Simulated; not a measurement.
# PdClF (element-swapped structure): how the settings move a single-point run, part 2 of 2

Question: which choices in the input matter for PdClF (element-swapped structure)?

Reference level DFT r2SCAN, plane waves, PAW, scalar-relativistic, no spin polarisation. The steps go on from the part before.

**6. Variant: occupations.method tetrahedron, accuracy high, width left out**

input.yaml

```yaml
crystal:
  lattice:
    - [3.688579, 0.0, 0.0]
    - [0.0, 3.688579, 0.0]
    - [0.0, 0.0, 6.458329]
  atoms:
    - { symbol: Pd, position: [0.25, 0.25, 0.1962] }
    - { symbol: Pd, position: [0.75, 0.75, 0.8038] }
    - { symbol: Cl, position: [0.25, 0.25, 0.6432] }
    - { symbol: Cl, position: [0.75, 0.75, 0.3568] }
    - { symbol: F, position: [0.75, 0.25, 0.0] }
    - { symbol: F, position: [0.25, 0.75, 0.0] }
  symmetry: { tolerance: 0.0003 }
kpoints:
  mp_grid: { grid: [5, 5, 3], shift: [0, 0, 0] }
magnetization:
  spin_polarized: false
scf:
  occupations: { method: tetrahedron }
hamiltonian:
  pseudopotentials: { kind: paw }
  xc: r2scan
basis:
  ecutwfc: 500
output:
  forces: true
  stress: true
  eigenvalues: true
accuracy: high
```

Command:

```sh
$ dft run input.yaml --threads 1 --pin off --max-ram 2560MiB --backend cpu --events-out ev --progress --plain --runs-dir out
```

The log of the run:

```text
Warning: output.forces, output.stress, relax.cell or npt_langevin: where a Kohn–Sham band that disperses or a degenerate level is filled in part under the method tetrahedron, the forces or the stress that this run publishes need not agree with its energy (scf.occupations.method in the input reference, under Limitations); prefer a smearing scheme for the forces or the stress
Warning: RAYON_NUM_THREADS=1 ignored (pool sized by the plan → 1); use --threads N
band count auto-derived: 40 (N_el = 64.0; filled up to band 32; 39 by the electrons, moments and atoms)
Engine: dft, x86_64-unknown-linux-gnu
Pseudopotentials: kind: paw
Pseudopotential: Pd, paw, valence charge 18, recommended cutoff 500 eV (meta_gga), Pd.paw
Pseudopotential: Cl, paw, valence charge 7, recommended cutoff 500 eV (meta_gga), Cl.paw
Pseudopotential: F, paw, valence charge 7, recommended cutoff 500 eV (meta_gga), F.paw
Functional definition: r2SCAN
  parameter k0 = 0.174
  parameter k1 = 0.065
  parameter a1 = 4.9479
  exchange = r2scan_x(k0 = k0, k1 = k1, a1 = a1)
  correlation = r2scan_c
Crystal: 6 atoms, lattice volume = 87.870 Å³
Basis set: ecut = 500 eV, 2239 PW (Γ), exchange–correlation on 160×160×270 points (125 copies of the dense FFT grid, shifted against one another)
Bands: 40, of which v1, the nominal top of the filled ones, is band 32 counted from 1 (31 counted from 0)
Symmetry: 16 space group operations
Space group: P4/nmm (ITA 129), of the structure as read, at distance tolerance 1.3e-3 Å
k-points: 12 of 75
Non-local potential: Pd, projectors of the file, l = 0: 2, l = 1: 2, l = 2: 2, l = 3: 1
Non-local potential: Cl, projectors of the file, l = 0: 2, l = 1: 2, l = 2: 2
Non-local potential: F, projectors of the file, l = 0: 2, l = 1: 2, l = 2: 1
PAW form: soft (Blöchl's): semilocal exchange-correlation on the pseudo side does not see the compensation charge
PAW frozen core: Pd, regenerated for the run's functional (the file was generated under x = pbe(κ = 0.804, μ = 0.2195149727645171), c = pbe(β = 0.06672455060314922))
PAW frozen core: Cl, regenerated for the run's functional (the file was generated under x = pbe(κ = 0.804, μ = 0.2195149727645171), c = pbe(β = 0.06672455060314922))
PAW frozen core: F, regenerated for the run's functional (the file was generated under x = pbe(κ = 0.804, μ = 0.2195149727645171), c = pbe(β = 0.06672455060314922))
PAW one-centre angular grid: Pd, 590 points (default); XC on 160 Gauss nodes
PAW one-centre angular grid: Cl, 302 points (default); XC on 160 Gauss nodes
PAW one-centre angular grid: F, 302 points (default); XC on 160 Gauss nodes
Initial density: superposition of atomic densities (neutral atoms: chi_scale 0, normalization atom), corrected by the library's trained network
Initial wavefunctions: pseudopotential atomic-orbital guess
Functional: x = r2scan, c = r2scan; τ floored in thin density (d = 2e-4 eV/Å³)
SCF iter   1: F=—  HF=-17754.335072 eV  |F-HF|=—  |Δ(HF+E_count)|=         —  Δρ=2.36e-2  dr2=3.29e-1  dr2_τ=9.48e-2  ethr=1.77e-3  ⟨swp⟩=6.2  Hψ=1966  notcnv=0
preconditioner: auto → Kerker (q_TF=auto, 2.588 Å⁻¹)  [metal: no gap  n_scr=28 (ndim 8)  ℏωp=27.4 eV  f_vac=0.003]
SCF iter   2: F=—  HF=-17754.361749 eV  |F-HF|=—  |Δ(HF+E_count)|=   2.67e-2  Δρ=9.87e-3  dr2=3.66e-2  dr2_τ=1.45e-2  ethr=5.14e-4  ⟨swp⟩=2.0  Hψ=631  notcnv=0  defer=24
SCF iter   3: F=—  HF=-17754.359371 eV  |F-HF|=—  |Δ(HF+E_count)|=   2.38e-3  Δρ=4.34e-3  dr2=7.50e-3  dr2_τ=8.51e-4  ethr=5.72e-5  ⟨swp⟩=2.1  Hψ=774  notcnv=0  defer=24
SCF iter   4: F=—  HF=-17754.359677 eV  |F-HF|=—  |Δ(HF+E_count)|=   3.06e-4  Δρ=1.24e-3  dr2=1.23e-3  dr2_τ=7.24e-5  ethr=1.17e-5  ⟨swp⟩=2.0  Hψ=511  notcnv=0  defer=24
SCF iter   5: F=—  HF=-17754.359591 eV  |F-HF|=—  |Δ(HF+E_count)|=   8.55e-5  Δρ=3.94e-4  dr2=1.75e-4  dr2_τ=7.63e-6  ethr=1.92e-6  ⟨swp⟩=3.2  Hψ=778  notcnv=0  defer=24
SCF iter   6: F=—  HF=-17754.359709 eV  |F-HF|=—  |Δ(HF+E_count)|=   1.18e-4  Δρ=2.58e-4  dr2=8.69e-5  dr2_τ=5.63e-6  ethr=2.74e-7  ⟨swp⟩=3.2  Hψ=891  notcnv=0  defer=24
SCF iter   7: F=—  HF=-17754.359663 eV  |F-HF|=—  |Δ(HF+E_count)|=   4.66e-5  Δρ=1.01e-4  dr2=1.91e-5  dr2_τ=5.75e-7  ethr=1.36e-7  ⟨swp⟩=2.8  Hψ=793  notcnv=0  defer=24
SCF iter   8: F=—  HF=-17754.359648 eV  |F-HF|=—  |Δ(HF+E_count)|=   1.52e-5  Δρ=4.36e-5  dr2=1.50e-6  dr2_τ=1.11e-7  ethr=2.98e-8  ⟨swp⟩=3.2  Hψ=697  notcnv=0  defer=24
iter 9 met the thresholds in force, and the SCF goes on for the forces or the stress (scf.convergence.dr2_threshold)
SCF iter   9: F=-17754.359658 eV  HF=-17754.359658 eV  |F-HF|=1.61e-8  |Δ(HF+E_count)|=   1.01e-5  Δρ=9.91e-6  dr2=6.08e-8  dr2_τ=6.35e-9  ethr=1.56e-10  ⟨swp⟩=5.8  Hψ=2183  notcnv=0
SCF iter  10: F=—  HF=-17754.359657 eV  |F-HF|=—  |Δ(HF+E_count)|=   2.64e-7  Δρ=2.46e-6  dr2=8.58e-9  dr2_τ=4.08e-10  ethr=9.51e-11  ⟨swp⟩=2.2  Hψ=710  notcnv=0  defer=24
SCF iter  11: F=—  HF=-17754.359658 eV  |F-HF|=—  |Δ(HF+E_count)|=   6.52e-7  Δρ=1.84e-6  dr2=2.39e-9  dr2_τ=1.94e-10  ethr=1.34e-11  ⟨swp⟩=2.8  Hψ=705  notcnv=0  defer=24
SCF iter  12: F=—  HF=-17754.359658 eV  |F-HF|=—  |Δ(HF+E_count)|=   4.27e-7  Δρ=1.31e-6  dr2=1.57e-9  dr2_τ=1.06e-10  ethr=3.73e-12  ⟨swp⟩=2.1  Hψ=806  notcnv=0  defer=24
SCF iter  13: F=—  HF=-17754.359658 eV  |F-HF|=—  |Δ(HF+E_count)|=   1.07e-7  Δρ=5.61e-7  dr2=2.59e-10  dr2_τ=7.29e-12  ethr=2.46e-12  ⟨swp⟩=2.0  Hψ=511  notcnv=0  defer=24
SCF iter  14: F=-17754.359658 eV  HF=-17754.359658 eV  |F-HF|=7.28e-12  |Δ(HF+E_count)|=   8.08e-8  Δρ=1.08e-7  dr2=1.09e-11  dr2_τ=5.68e-13  ethr=1.00e-12  ⟨swp⟩=4.0  Hψ=1542  notcnv=0
SCF 1 converged in 14 iterations: F = -17754.359658 eV  dr2 = 1.09e-11
SCF converged after 14 iterations
Stability not checked: this state was not tested for a lower state beside it, because cold or Methfessel-Paxton smearing, or corrected tetrahedra, fill the levels in a way that the test cannot read (fill_not_monotonic; see scf.lower_state_search)
Free energy (F): -17754.359658 eV
Harris-Foulkes:  -17754.359658 eV  (|F-HF|=7.28e-12)
Internal energy: -17754.358062 eV  (E = F + TS)
E sigma→0 (E₀):  -17754.359658 eV
Entropy (-TS):   -0.001596 eV (-0.266 meV/atom)
Fermi energy:    9.181744 eV
--- Per-component energies (eV) ---
  E_band       = -643.718911
  E_kinetic    = 1757.624397
  E_local      = -7023.359651  (includes V_loc(G=0)·N_el)
  E_nonlocal   = 646.964253
  E_hartree    = 2844.340378
  E_xc         = -679.774068
  E_vxc        = -953.087933  (∫ρ·V_xc dr)
  E_paw        = -9283.119325  (= ΣΔE_a)
  E_vpaw       = -823.243587  (= ΣTr[D̂ρ^β])
  E_aug_tail   = 0.002331  (compensation charges beyond the density's cutoff)
  E_vtau       = 62.700758  (kinetic-family band-sum trace: ∫τ·v_τ [+ j·A + Jᵃ·Aᵃ] dr)
  E_ewald      = -6015.796608
  E_core_change = -1.239770  (= ΣΔE_core)
  E_smearing   = -0.001596  (= −TS)
  E_closure    = 0.000000  (closes the sum)
  Σ components = -17754.359658   (vs F -17754.359658, Δ=0.00e0)
--- Forces (eV/Å), atoms counted from 1 ---
  atom   1  Pd    -0.00000000     0.00000000     1.36472201
  atom   2  Pd    -0.00000000     0.00000000    -1.36472201
  atom   3  Cl     0.00000000     0.00000000     0.42402582
  atom   4  Cl     0.00000000     0.00000000    -0.42402582
  atom   5  F      0.00000000     0.00000000    -0.00000000
  atom   6  F      0.00000000     0.00000000     0.00000000
  max |Σ_I F_I| component: 5.55e-17 eV/Å
--- Stress (GPa, compression-positive) ---
        1.651681       0.000000       0.000000
        0.000000       1.651681       0.000000
        0.000000       0.000000       9.170454
  P = ⅓ Tr σ = 4.1579 GPa (41.579 kbar)
--- Band table (eV; the first three rows and the last of 12) ---
  k-point 0: bands = ["-76.8377", "-76.8372", "-41.7631", "-41.7533", "-41.7356", "-41.7356", "-41.7321", "-41.7321", "-15.5765", "-14.8209", "-6.7504", "-5.7894", "2.8203", "2.8203", "3.1172", "3.5447", "4.8830", "4.8830", "5.0956", "5.7558", "5.7558", "7.2102", "7.2850", "7.2850", "7.5416", "7.5436", "7.7353", "8.0303", "8.3585", "8.9061", "8.9061", "9.2460", "9.6121", "9.6121", "13.2152", "14.8032", "17.5718", "18.8338", "21.0743", "21.5621"]
  k-point 1: bands = ["-76.8377", "-76.8372", "-41.7629", "-41.7535", "-41.7355", "-41.7355", "-41.7321", "-41.7321", "-15.5759", "-14.8208", "-6.7945", "-5.7286", "2.8191", "2.8191", "2.8625", "3.5380", "4.7732", "4.7732", "5.6846", "6.0157", "6.0157", "6.7468", "7.1131", "7.1131", "7.5548", "7.5785", "7.7036", "7.7234", "8.7511", "8.9840", "8.9840", "9.2170", "9.5416", "9.5416", "14.1113", "14.8432", "17.2602", "17.5897", "20.9442", "21.0338"]
  k-point 2: bands = ["-76.8376", "-76.8371", "-41.7621", "-41.7541", "-41.7376", "-41.7350", "-41.7348", "-41.7323", "-15.4998", "-14.8883", "-6.6056", "-5.8019", "2.8936", "2.9641", "3.1285", "3.5302", "4.5721", "4.6591", "5.3678", "5.5751", "5.7058", "6.5605", "6.7305", "7.0667", "7.7718", "7.9270", "8.0605", "8.0682", "8.0879", "8.8657", "9.0697", "9.2123", "9.4781", "9.4782", "14.3198", "15.2582", "18.1820", "19.0433", "20.3055", "20.4891"]
  k-point 11: bands = ["-76.8371", "-76.8371", "-41.7572", "-41.7561", "-41.7434", "-41.7428", "-41.7372", "-41.7369", "-15.1961", "-15.1236", "-6.0106", "-5.8990", "2.3811", "2.6231", "3.6703", "3.6720", "4.5152", "4.6513", "4.8422", "5.1496", "5.8094", "6.0870", "6.0910", "6.2362", "7.8682", "7.9790", "8.2437", "8.3058", "8.7169", "8.8657", "9.0352", "9.1396", "9.2380", "9.2981", "15.0011", "15.2210", "18.7547", "19.1021", "20.1472", "20.1553"]
```

Run time: 13 s. Hardware: 1 thread of Intel Xeon Platinum 8375C at 2.90GHz (Ice Lake), shared host; peak memory 0.83 GiB.

Changing the smearing and accuracy level moves the energy by -1.6 meV/atom (σ→0 values), and the largest force goes from 1.31 to 1.36 eV/Å.

**7. Side by side**

The summary covers parts 1 to 2.

| run | ending | energy change | pressure (GPa) | gap (eV) | force (eV/Å) | cycles | time |
| --- | --- | --- | --- | --- | --- | --- | --- |
| reference | converged | 0 | 4.4 | 0.00 | 1.31 | 9 | 9 s |
| 1: mp_grid.grid [4, 4, 2], occupations.method gaussian, occupations.width 0.1, ecutwfc 300 eV | converged | +266.4 meV/atom (σ→0) | 4.4 | 0.00 | 1.33 | 9 | 4.8 s |
| 2: scf.algorithm density_mixing | converged | 0.0 meV/atom | 4.4 | 0.00 | 1.31 | 9 | 7.9 s |
| 3: accuracy high | converged | 0.0 meV/atom | 4.4 | 0.00 | 1.31 | 14 | 10 s |
| 4: occupations.method tetrahedron, accuracy high, width left out | converged | -1.6 meV/atom (σ→0) | 4.2 | 0.00 | 1.36 | 14 | 13 s |

Times don't compare one to one where runs were asked for different outputs or read a saved state (see the inputs); cycles may leave out searches for a lower state.

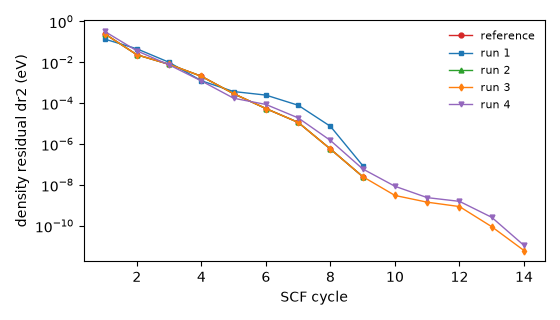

Residual by cycle in the longest SCF loop of each run; runs are numbered as in the table.

**Reading.** Run 1 ran under the cutoff that the potentials recommend, as the log warns, so basis error is mixed into its values.

The reference is no final answer either: its mesh is coarse for a cell with so small a gap or none; the structure is made up and not relaxed.
